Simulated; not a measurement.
## C2H10OSSi2: nudged elastic band (part 2 of 2)

The same run, continued: C2H10OSSi2; RKS PBE/6-31G*. It belongs to a series of runs on one base structure; here: band between the two ends.

Geometry of the input (Å):
```
C  -0.0144  -2.9099  0.3453
Si 0.8573  -1.2736  0.6481
O  -0.1793  -0.0705  0.0389
C  0.2954  1.2038  -0.3499
Si -1.1557  2.1626  -1.1592
S  1.0430  2.2084  1.0284
H  0.5870  -3.7448  0.7450
H  -0.9963  -2.9299  0.8473
H  -0.1762  -3.0848  -0.7309
H  1.1215  -1.0912  2.1141
H  2.1665  -1.1924  -0.0933
H  1.1483  1.1222  -1.0566
H  -0.6503  3.4471  -1.7430
H  -1.7913  1.3397  -2.2419
H  -2.1723  2.4518  -0.0954
H  -0.1060  2.3387  1.7472
```

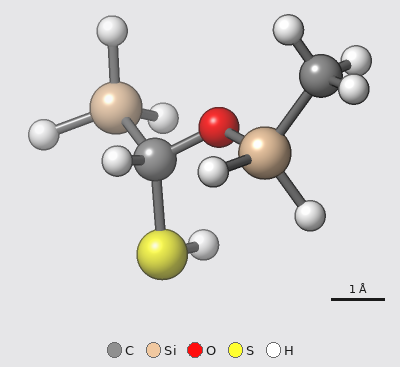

The starting structure (ball-and-stick view, seen at a tilt).

```
Total energy: -30855.31752486 eV, -1133.9120045531 hartree
Atom 0 at     0.178772    -2.715556    -0.081756 Å, force    -0.004593    -0.002688    -0.001117 eV/Å
Atom 1 at     0.787910    -1.273546     0.963785 Å, force     0.019964    -0.004914     0.013122 eV/Å
Atom 2 at    -0.154249     0.113408     0.694512 Å, force    -0.019499     0.012312    -0.003572 eV/Å
Atom 3 at     0.224281     1.113350    -0.236162 Å, force    -0.002056    -0.013262     0.001594 eV/Å
Atom 4 at    -1.367507     1.926446    -0.930955 Å, force     0.000648     0.004408    -0.008181 eV/Å
Atom 5 at     1.349375     2.402906     0.488899 Å, force     0.008181     0.008122     0.001885 eV/Å
Atom 6 at     0.792273    -3.612998     0.114540 Å, force    -0.000751    -0.001149    -0.001069 eV/Å
Atom 7 at    -0.870344    -2.962352     0.152459 Å, force     0.001534     0.001356    -0.002531 eV/Å
Atom 8 at     0.244174    -2.491529    -1.160085 Å, force     0.003344    -0.004878    -0.002703 eV/Å
Atom 9 at     0.653949    -1.591344     2.421389 Å, force     0.000194    -0.001187    -0.001027 eV/Å
Atom 10 at     2.220970    -0.962282     0.629104 Å, force    -0.001539    -0.001502    -0.000616 eV/Å
Atom 11 at     0.839651     0.712141    -1.068603 Å, force    -0.003406     0.001403    -0.001480 eV/Å
Atom 12 at    -1.015663     2.901255    -2.013892 Å, force    -0.000636     0.001633    -0.000662 eV/Å
Atom 13 at    -2.286528     0.877973    -1.489213 Å, force    -0.001308     0.000975     0.004247 eV/Å
Atom 14 at    -2.054819     2.640966     0.193453 Å, force    -0.000512    -0.001454     0.000394 eV/Å
Atom 15 at     0.434855     2.898566     1.366725 Å, force     0.000434     0.000824     0.001718 eV/Å
Dipole moment:    -0.092889    -0.310156    -0.152207 e Å
this run last wrote the band of iteration 17 to [file]
```

**The last band as extended XYZ (Å, eV, eV/Å)**
```
16
Properties=species:S:1:pos:R:3:forces:R:3 image=0 energy=-30855.36648
C    -0.0144   -2.9099    0.3453    0.0005   0.0031   0.0003
Si    0.8573   -1.2736    0.6481    0.0023  -0.0046   0.0019
O    -0.1793   -0.0705    0.0389   -0.0057   0.0017   0.0010
C     0.2954    1.2038   -0.3499   -0.0010   0.0003  -0.0070
Si   -1.1557    2.1626   -1.1592    0.0056  -0.0017  -0.0016
S     1.0430    2.2084    1.0284    0.0010   0.0001   0.0034
H     0.5870   -3.7448    0.7450    0.0014  -0.0012   0.0007
H    -0.9963   -2.9299    0.8473   -0.0005  -0.0004  -0.0002
H    -0.1762   -3.0848   -0.7309    0.0006   0.0001  -0.0005
H     1.1215   -1.0912    2.1141    0.0003  -0.0006  -0.0004
H     2.1665   -1.1924   -0.0933    0.0003  -0.0002   0.0001
H     1.1483    1.1222   -1.0566   -0.0009  -0.0003  -0.0008
H    -0.6503    3.4471   -1.7430   -0.0020   0.0006   0.0006
H    -1.7913    1.3397   -2.2419   -0.0017   0.0008   0.0016
H    -2.1723    2.4518   -0.0954    0.0002   0.0010  -0.0015
H    -0.1060    2.3387    1.7472   -0.0006   0.0012   0.0024
16
Properties=species:S:1:pos:R:3:forces:R:3 image=1 energy=-30855.35291
C     0.0495   -2.8986    0.2269   -0.0046  -0.0005   0.0036
Si    0.8031   -1.2663    0.7745    0.0033   0.0011  -0.0080
O    -0.2222   -0.0411    0.1911   -0.0022  -0.0013  -0.0080
C     0.2696    1.1717   -0.3436    0.0015  -0.0018  -0.0006
Si   -1.2105    2.1232   -1.1077   -0.0015   0.0019  -0.0036
S     1.1802    2.2479    0.8725   -0.0045  -0.0032   0.0063
H     0.6353   -3.7494    0.6158    0.0011  -0.0021   0.0080
H    -0.9855   -3.0018    0.5935    0.0014  -0.0019   0.0079
H     0.0296   -2.9688   -0.8736   -0.0026  -0.0069   0.0066
H     0.9070   -1.2096    2.2709    0.0053   0.0066  -0.0047
H     2.1706   -1.0732    0.1755    0.0002  -0.0015  -0.0097
H     1.0519    0.9916   -1.1105    0.0021   0.0062  -0.0014
H    -0.7106    3.2953   -1.8969    0.0029   0.0073   0.0055
H    -2.0040    1.2196   -2.0057    0.0039   0.0051  -0.0072
H    -2.0878    2.6005    0.0109   -0.0004  -0.0013   0.0001
H     0.1009    2.5365    1.6506   -0.0060  -0.0076   0.0054
16
Properties=species:S:1:pos:R:3:forces:R:3 image=2 energy=-30855.32602
C     0.1068   -2.8306    0.0742   -0.0063   0.0004   0.0068
Si    0.7895   -1.2728    0.8773    0.0089  -0.0018  -0.0109
O    -0.2089    0.0372    0.4583   -0.0108   0.0027  -0.0025
C     0.2480    1.1491   -0.2865    0.0080   0.0022   0.0020
Si   -1.2832    2.0320   -1.0313   -0.0041  -0.0017  -0.0008
S     1.2803    2.3495    0.6927   -0.0052  -0.0042   0.0032
H     0.7004   -3.7130    0.3715    0.0012  -0.0038   0.0053
H    -0.9397   -3.0069    0.3745    0.0018  -0.0049   0.0046
H     0.1368   -2.7535   -1.0258   -0.0008  -0.0055   0.0045
H     0.7968   -1.4129    2.3706    0.0036   0.0036  -0.0025
H     2.1836   -0.9927    0.3862   -0.0003   0.0009  -0.0076
H     0.9508    0.8526   -1.0927    0.0019   0.0042  -0.0037
H    -0.8468    3.1009   -1.9872    0.0038   0.0057   0.0044
H    -2.1524    1.0440   -1.7539    0.0023   0.0031  -0.0072
H    -2.0633    2.6422    0.0944    0.0004   0.0025  -0.0008
H     0.2785    2.7521    1.5217   -0.0043  -0.0034   0.0052
16
Properties=species:S:1:pos:R:3:forces:R:3 image=3 energy=-30855.31748
C     0.1788   -2.7156   -0.0818   -0.0046  -0.0027  -0.0011
Si    0.7879   -1.2735    0.9638    0.0200  -0.0049   0.0131
O    -0.1542    0.1134    0.6945   -0.0195   0.0123  -0.0036
C     0.2243    1.1134   -0.2362   -0.0021  -0.0133   0.0016
Si   -1.3675    1.9264   -0.9310    0.0006   0.0044  -0.0082
S     1.3494    2.4029    0.4889    0.0082   0.0081   0.0019
H     0.7923   -3.6130    0.1145   -0.0008  -0.0011  -0.0011
H    -0.8703   -2.9624    0.1525    0.0015   0.0014  -0.0025
H     0.2442   -2.4915   -1.1601    0.0033  -0.0049  -0.0027
H     0.6539   -1.5913    2.4214    0.0002  -0.0012  -0.0010
H     2.2210   -0.9623    0.6291   -0.0015  -0.0015  -0.0006
H     0.8397    0.7121   -1.0686   -0.0034   0.0014  -0.0015
H    -1.0157    2.9013   -2.0139   -0.0006   0.0016  -0.0007
H    -2.2865    0.8780   -1.4892   -0.0013   0.0010   0.0042
H    -2.0548    2.6410    0.1935   -0.0005  -0.0015   0.0004
H     0.4349    2.8986    1.3667    0.0004   0.0008   0.0017
16
Properties=species:S:1:pos:R:3:forces:R:3 image=4 energy=-30855.32186
C     0.2965   -2.6162   -0.1537    0.0123   0.0034  -0.0065
Si    0.7471   -1.2588    1.0741   -0.0194  -0.0065   0.0001
O    -0.1619    0.1522    0.8035    0.0127  -0.0057  -0.0166
C     0.1723    1.0461   -0.2475   -0.0078   0.0006   0.0108
Si   -1.4375    1.8782   -0.8763   -0.0058  -0.0020   0.0005
S     1.4142    2.3350    0.2530    0.0046   0.0045   0.0015
H     0.8816   -3.5279    0.0625    0.0040  -0.0018   0.0010
H    -0.7732   -2.8747   -0.0883   -0.0088   0.0019   0.0053
H     0.5134   -2.3229   -1.1952    0.0052   0.0047   0.0014
H     0.3991   -1.6714    2.4696   -0.0016   0.0020   0.0061
H     2.2146   -0.9481    0.9754   -0.0016   0.0023  -0.0004
H     0.6860    0.5416   -1.0933   -0.0015   0.0034   0.0012
H    -1.1407    2.7303   -2.0733    0.0017   0.0018   0.0021
H    -2.4487    0.8341   -1.2518   -0.0064  -0.0051  -0.0008
H    -1.9905    2.7258    0.2297    0.0079   0.0000   0.0007
H     0.6048    2.9542    1.1557    0.0045  -0.0036  -0.0066
16
Properties=species:S:1:pos:R:3:forces:R:3 image=5 energy=-30855.32734
C     0.3819   -2.5841   -0.1749   -0.0017  -0.0029  -0.0018
Si    0.5985   -1.2775    1.1667    0.0034  -0.0025   0.0079
O    -0.2444    0.1506    0.7924   -0.0033   0.0078  -0.0079
C     0.1302    0.9775   -0.2976   -0.0027  -0.0065   0.0030
Si   -1.4155    1.9623   -0.8632   -0.0006   0.0030   0.0054
S     1.5304    2.1384    0.0887    0.0027   0.0020  -0.0002
H     0.9098   -3.5093    0.1176    0.0022   0.0002   0.0006
H    -0.6826   -2.8313   -0.3232    0.0006  -0.0013  -0.0019
H     0.7979   -2.2611   -1.1444    0.0033   0.0002  -0.0027
H    -0.0173   -1.7250    2.4549   -0.0013  -0.0001   0.0005
H     2.0601   -0.9963    1.3708   -0.0003  -0.0004   0.0020
H     0.5362    0.3969   -1.1527   -0.0001  -0.0025  -0.0017
H    -1.0974    2.7460   -2.1008   -0.0018  -0.0013  -0.0003
H    -2.5548    1.0261   -1.1461   -0.0013   0.0027  -0.0007
H    -1.8024    2.8944    0.2453   -0.0009   0.0021  -0.0004
H     0.8466    2.8699    1.0107    0.0018  -0.0004  -0.0015
16
Properties=species:S:1:pos:R:3:forces:R:3 image=6 energy=-30855.33407
C     0.5165   -2.5594   -0.1528    0.0031   0.0007   0.0008
Si    0.4258   -1.2870    1.2362    0.0004  -0.0041   0.0035
O    -0.3701    0.1333    0.7437   -0.0057   0.0053  -0.0016
C     0.0638    0.9147   -0.3549   -0.0010  -0.0009   0.0005
Si   -1.3825    2.0578   -0.8856   -0.0021  -0.0014  -0.0017
S     1.5914    1.9242   -0.0194    0.0033  -0.0008  -0.0020
H     0.9826   -3.4856    0.2282    0.0021  -0.0002   0.0001
H    -0.4880   -2.8148   -0.5294    0.0004  -0.0003  -0.0025
H     1.1270   -2.2120   -1.0036    0.0042   0.0000  -0.0007
H    -0.4287   -1.7809    2.3610   -0.0028  -0.0008   0.0000
H     1.8055   -0.9939    1.7506   -0.0001   0.0000   0.0027
H     0.3831    0.2897   -1.2153   -0.0029  -0.0015  -0.0015
H    -1.0133    2.7927   -2.1387   -0.0006   0.0010   0.0007
H    -2.6235    1.2495   -1.1316   -0.0025   0.0026   0.0025
H    -1.6367    3.0344    0.2230    0.0019   0.0014   0.0004
H     1.0243    2.7146    0.9327    0.0023  -0.0012  -0.0012
16
Properties=species:S:1:pos:R:3:forces:R:3 image=7 energy=-30855.34389
C     0.6369   -2.5242   -0.0898    0.0024   0.0006   0.0004
Si    0.2522   -1.2871    1.2806   -0.0017   0.0006   0.0002
O    -0.5068    0.1148    0.6834   -0.0008  -0.0012  -0.0007
C    -0.0137    0.8467   -0.4220   -0.0019  -0.0005  -0.0011
Si   -1.3294    2.1548   -0.9109   -0.0009   0.0008   0.0001
S     1.6352    1.6658   -0.1371    0.0005  -0.0027  -0.0025
H     1.0430   -3.4490    0.3572    0.0017   0.0006   0.0010
H    -0.2705   -2.7935   -0.6563    0.0030   0.0002  -0.0014
H     1.3908   -2.1442   -0.7996    0.0033   0.0011   0.0018
H    -0.7670   -1.8359    2.2298   -0.0023  -0.0008  -0.0013
H     1.5019   -0.9597    2.0448   -0.0023   0.0009   0.0026
H     0.2058    0.1892   -1.2893   -0.0035  -0.0011  -0.0012
H    -0.9131    2.8364   -2.1793   -0.0006   0.0007   0.0004
H    -2.6660    1.5023   -1.1127   -0.0018   0.0026   0.0022
H    -1.4276    3.1580    0.1987    0.0023   0.0009   0.0011
H     1.2056    2.5031    0.8466    0.0026  -0.0026  -0.0018
16
Properties=species:S:1:pos:R:3:forces:R:3 image=8 energy=-30855.35069
C     0.7473   -2.4914   -0.0093    0.0031  -0.0051  -0.0019
Si    0.1128   -1.2832    1.2905   -0.0112   0.0083   0.0012
O    -0.6415    0.0820    0.6053   -0.0005  -0.0154   0.0109
C    -0.1122    0.7802   -0.5028    0.0102   0.0104  -0.0029
Si   -1.2773    2.2517   -0.9018   -0.0028   0.0020  -0.0127
S     1.6363    1.3889   -0.2863    0.0041  -0.0054  -0.0065
H     1.1206   -3.4022    0.4920    0.0010   0.0015  -0.0010
H    -0.0510   -2.7957   -0.7070   -0.0022  -0.0011  -0.0015
H     1.5816   -2.0682   -0.5931    0.0019  -0.0010  -0.0018
H    -0.9901   -1.8934    2.0995   -0.0023  -0.0001   0.0010
H     1.2231   -0.8898    2.2204    0.0046   0.0025   0.0027
H    -0.0103    0.1211   -1.3901   -0.0021  -0.0021  -0.0023
H    -0.8517    2.8927   -2.1882    0.0011   0.0010  -0.0006
H    -2.6965    1.7811   -1.0262   -0.0039  -0.0014   0.0023
H    -1.1773    3.2439    0.2175    0.0006   0.0005   0.0067
H     1.3631    2.2596    0.7236   -0.0016   0.0053   0.0064
```

**Results in brief**

| quantity | value |
| --- | --- |
| outcome | converged |
| highest image above the start | 0.049 eV |
| highest image above the end | 0.033 eV |
| wall time | 3.6 min (CPU time 7 min) |
| peak memory | 0.2 GiB |

**Remarks**

Whether the highest image is a saddle point, and of what order, was not checked.

Hardware used: 2 threads of Intel Xeon 6975P-C (Granite Rapids). The host was shared, and the program was a development build.
